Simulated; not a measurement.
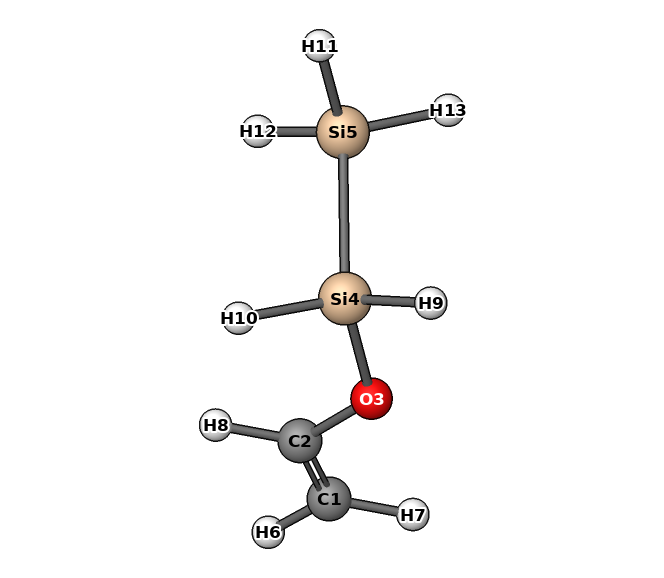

The questions are on Mulliken charges. Computed geometry: PBE0-D4/def2-TZVP optimisation. Level of theory: RKS r2SCAN-D4/def2-TZVPP.

Which atom carries the highest charge (most positive or least negative)?

Answer. Si4 (0.39 e).

And the lowest?

Answer. O3 (−0.34 e).

List the Mulliken charges.

| atom | value (e) |
| --- | --- |
| C1 | −0.25 |
| C2 | 0.11 |
| O3 | −0.34 |
| Si4 | 0.39 |
| Si5 | 0.15 |
| H6 | 0.08 |
| H7 | 0.09 |
| H8 | 0.08 |
| H9 | −0.07 |
| H10 | −0.08 |
| H11 | −0.06 |
| H12 | −0.06 |
| H13 | −0.06 |

Mulliken values depend strongly on the basis set and can even reverse the polarity of a bond.

Timing: the r2SCAN-D4/def2-TZVPP single point behind this (13 atoms in its input) took 6 s on 4 threads of Arm Neoverse V1. The host was shared, and the program was a development build.
